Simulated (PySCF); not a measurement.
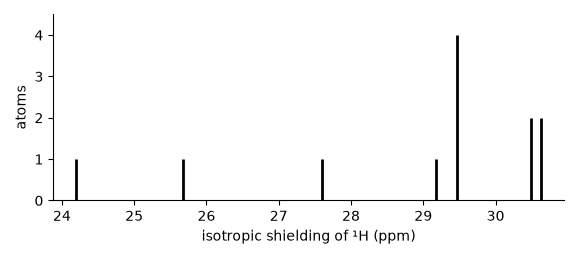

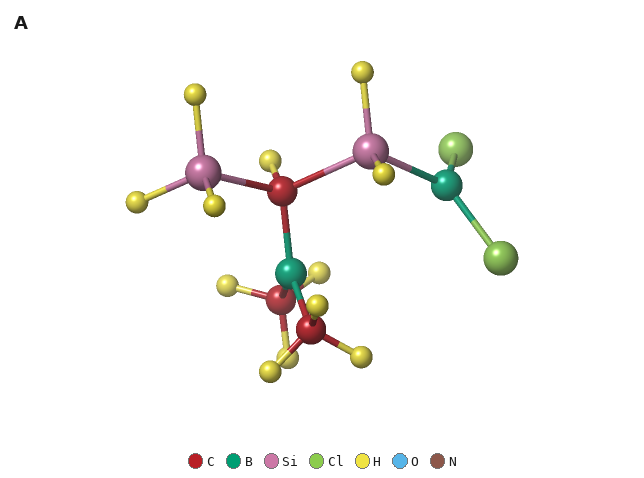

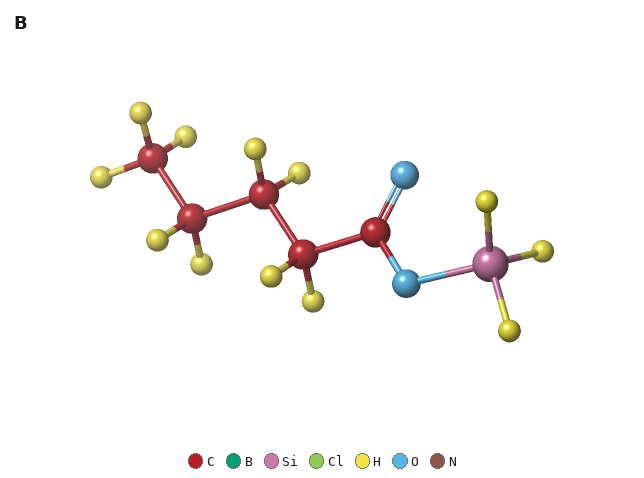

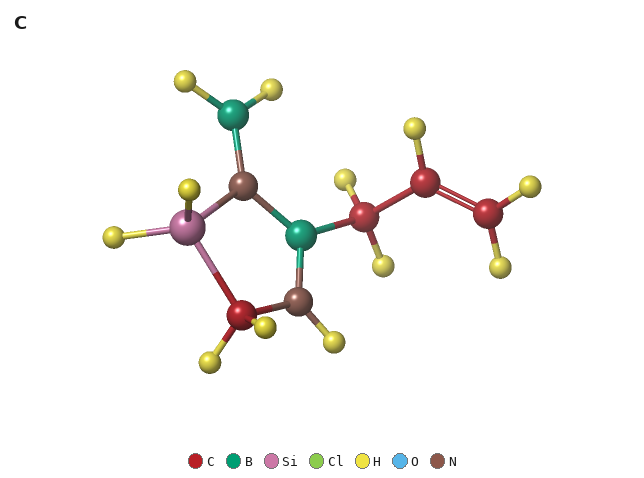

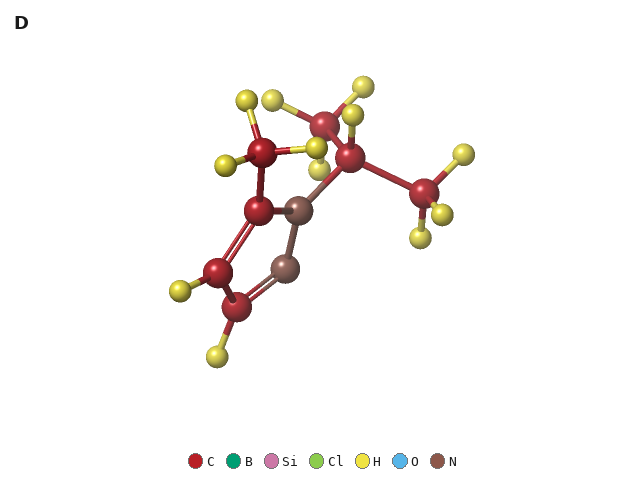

The sticks are computed shieldings of one of the molecules, for one fixed geometry (GFN2-xTB) with near-equal lines merged to their mean. Low shielding means a high chemical shift. Method: GIAO PBE0/pcSseg-1 NMR shielding, non-relativistic, gas phase (PySCF 2.14.0).

Which molecule gives this pattern?

Answer. D, `Cc1ccnn1C(C)C`. Its 12 H atoms give lines at 24.20, 25.67, 27.59, 29.17, 29.46 (4 atoms), 30.49 (2 atoms), 30.62 (2 atoms) ppm.

The geometry is semi-empirical. Around B, Si such bond lengths and angles can be off by a tenth of an ångström or more and by several degrees, and values that hang on the shape move with them.

Run times: 4 timed runs behind this (PBE0/pcSseg-1 NMR shielding; inputs of 20 to 21 atoms) took 56 s to 1.9 min of wall time each, on one thread of Arm Neoverse N1. The hosts were shared with other jobs.
